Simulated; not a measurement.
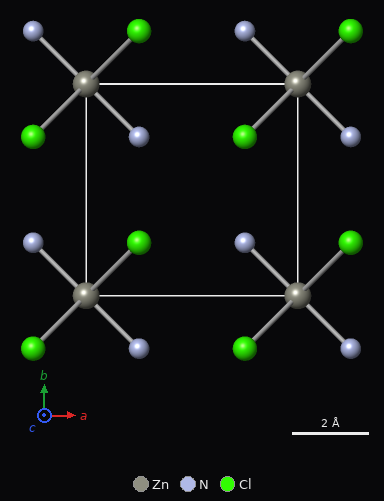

Starting frame of a dynamics run of a 5-atom cell of ZnN₂Cl₂. Style: ball-and-stick. Shown: the simulation cell, along the c axis. Bonds to atoms that aren't drawn are left out.

All numbers below come from DFT, PAW plane waves, PBE.

Input file:
```yaml
crystal:
  lattice:
    - [3.951864, 3.951864, 0.0]
    - [3.951864, -3.951864, 0.0]
    - [0.0, 0.0, -3.951864]
  atoms:
    - { symbol: Zn, position: [0.0, 0.0, 0.0] }
    - { symbol: "N", position: [0.25, 0.75, 0.0] }
    - { symbol: "N", position: [0.75, 0.25, 0.0] }
    - { symbol: Cl, position: [0.25, 0.25, 0.5] }
    - { symbol: Cl, position: [0.75, 0.75, 0.5] }
kpoints:
  mp_grid: { grid: [3, 3, 4] }
magnetization:
  spin_polarized: false
scf:
  occupations: { method: cold, width: 0.15 }
hamiltonian:
  pseudopotentials: { kind: paw }
  xc: pbe
basis:
  ecutwfc: 420
md:
  timestep: 2.0
  n_steps: 40
  ensemble: npt_langevin
  temperature: 900.0
  initial_velocities: maxwell_boltzmann
  seed: 630597
  pressure: 1.0
```

Launched with:
```bash
dft run input.yaml --threads 2 --pin off --max-ram 2560MiB --backend cpu --events-out ev --progress --plain --runs-dir out
```

Q: What does the trajectory do?

A: With so few atoms the kinetic temperature swings widely, between 550 and 4700 K; its mean in the second half is 2150 K. That is above the set 900 K, because the structure releases potential energy faster than the thermostat removes it. The potential energy still changes at the end, so equilibrium isn't shown. The potential energy in the second half lies on average 286 meV per atom below the first frame. The mean pressure there is 0.3 GPa. The volume ends −16.2 % from the start. In the second half of the run the atoms are, in the root-mean-square, this far from where they began (common drift taken out): N 0.55 Å, Cl 0.45 Å, Zn 0.16 Å. The run lasts only 80 fs, too short to tell vibration from diffusion. Bond changes: one Cl–N bond forms at about 72 fs.

Along the run (each row but the first and the last is the mean over the interval that it begins):

```csv
time (fs),potential energy (meV/atom),T (K),p (GPa)
0.0,0.0,720,-6.1
8.0,-29.4,582,-5.2
16.0,-47.8,648,-3.5
24.0,-71.2,713,-2.3
32.0,-88.1,682,-1.3
40.0,-111.3,732,-1.3
48.0,-156.9,980,-1.8
56.0,-215.6,1536,-1.4
64.0,-335.9,2553,0.4
72.0,-534.2,4332,3.7
80.0,-596.6,4611,7.7
```

The paths of the atoms:

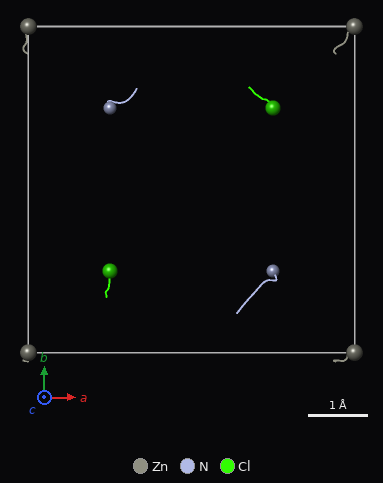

Limits of the set-up: the k-point mesh may be coarse for a cell with partly filled bands.

The run took of the order of 2.2 core-minutes on a shared host.
